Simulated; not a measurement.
**C2H5NSi: density, localisation and related maps**

```xyz
9

C    -0.7416    0.4932   -0.9742
N     0.5118    0.7550   -1.0534
C     1.1126    0.0929    0.1364
Si   -0.6253   -0.5042    0.6071
H    -1.4370    0.8601   -1.7282
H     1.8565   -0.6476   -0.1649
H     1.6059    0.8243    0.7800
H    -0.9270   -1.9621    0.5441
H    -1.2675    0.0419    1.8359
```

Geometry: PBE0-D4/def2-TZVP.

Theory: RKS PBE0-D4/def2-TZVPP.

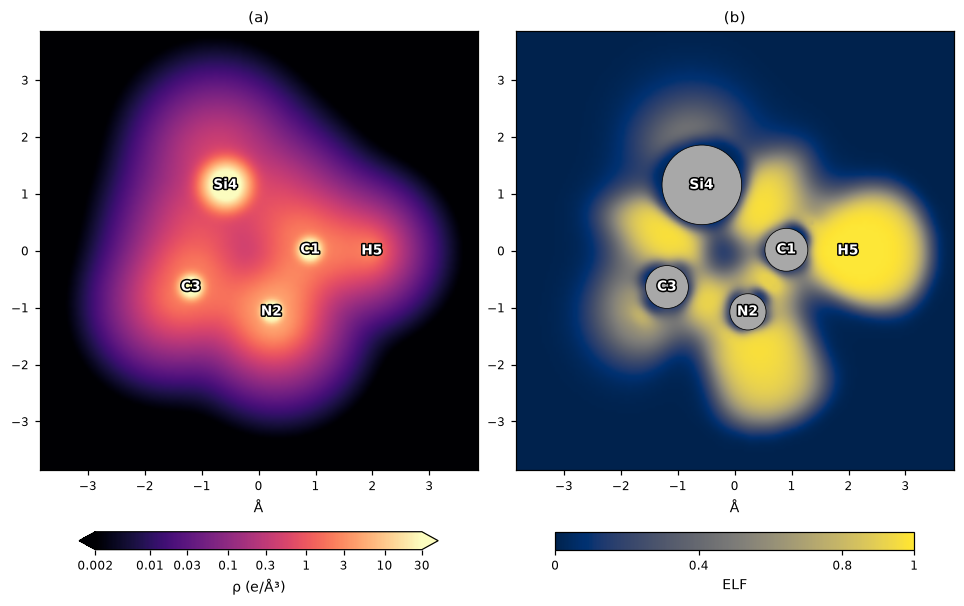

Figure 1. (a) electron density; (b) ELF on the plane of atoms N2, C1 and H5. Grey discs cover the atomic cores in the ELF map.

Interpret the plot.

The plane passes through C, N, Si and H nuclei. C–N (1.28 Å): the density is about 2.8 e/Å³ at the midpoint; the ELF peaks at about 0.90 between the atoms, as expected for a covalent bond. C–Si (1.87 Å): ρ at the midpoint is about 0.92 e/Å³; the ELF peaks at about 0.95 between the atoms; a covalent bond. C–H (1.09 Å): ρ at the midpoint is about 2.1 e/Å³; the ELF climbs to about 1 towards the hydrogen, as it does in any bond to H: an ordinary covalent bond to hydrogen. The ELF also peaks beside N2, away from the bonds: lone-pair regions.

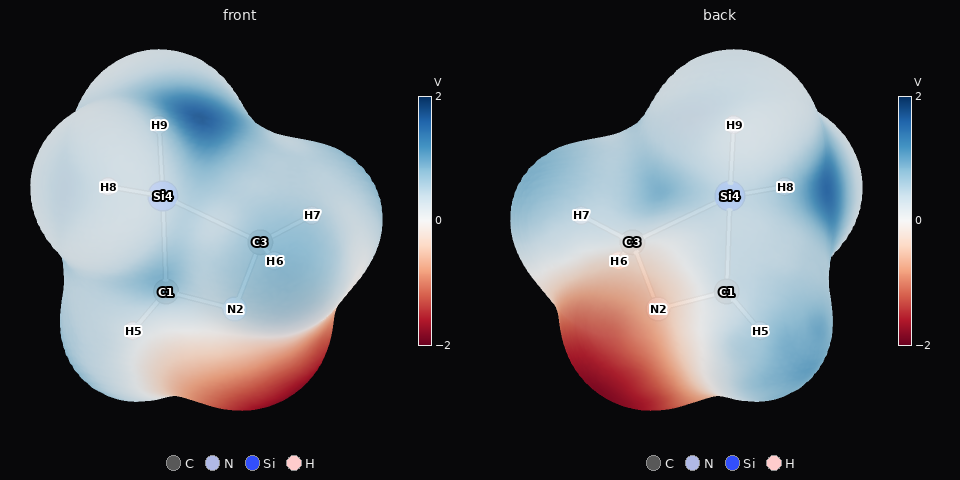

Figure 2. The molecular electrostatic potential painted on the density surface at 0.002 e/bohr³, seen from the front and from behind; red is negative and blue positive.

Which sites attract a positive test charge, and which a negative one?

A positive charge is drawn to the negative regions and a negative charge to the positive ones. The most negative region (about −1.8 V, or −42 kcal/mol for a unit charge) lies over N2, the most positive (about +1.6 V, or +37 kcal/mol for a unit charge) over Si4. N2 is a likely acceptor of a hydrogen bond.

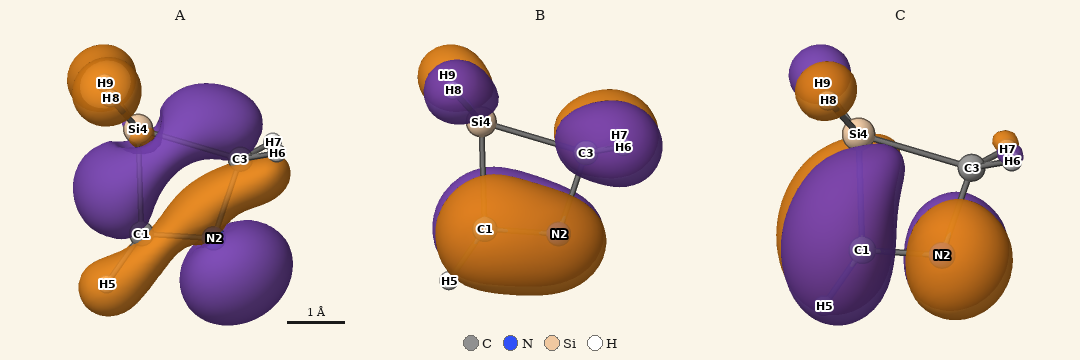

Figure 3. Three frontier orbitals at ±0.1 Å⁻³ᐟ² (orange and purple are the two phases), in no order.

Order the three orbitals by energy and name them.

B is the HOMO−1 (−8.84 eV). By Hirshfeld shares it lies mainly on N2 (about 35 %), C1 (about 30 %) and C3 (about 10 %); π-bonding across N2–C1. A is the HOMO (−6.88 eV). Its weight (Hirshfeld) is mainly on N2 (about 50 %), Si4 (about 15 %), C1 (about 15 %) and C3 (about 10 %). C is the LUMO (−0.82 eV). By Hirshfeld shares it lies mainly on N2 (about 35 %), C1 (about 35 %) and Si4 (about 15 %); π-antibonding (π*) across N2–C1.

What is the HOMO–LUMO gap?

6.06 eV between the orbital energies.

Cost: the PBE0-D4/def2-TZVPP single point behind this (9 atoms in its input) took 3.1 s (wall time) on 2 threads of Arm Neoverse V1. Command: `dft run in.yaml --threads 2 --pin off --events-out ev --progress --plain --max-ram 4352MiB`. The host was shared, and the program was a development build.
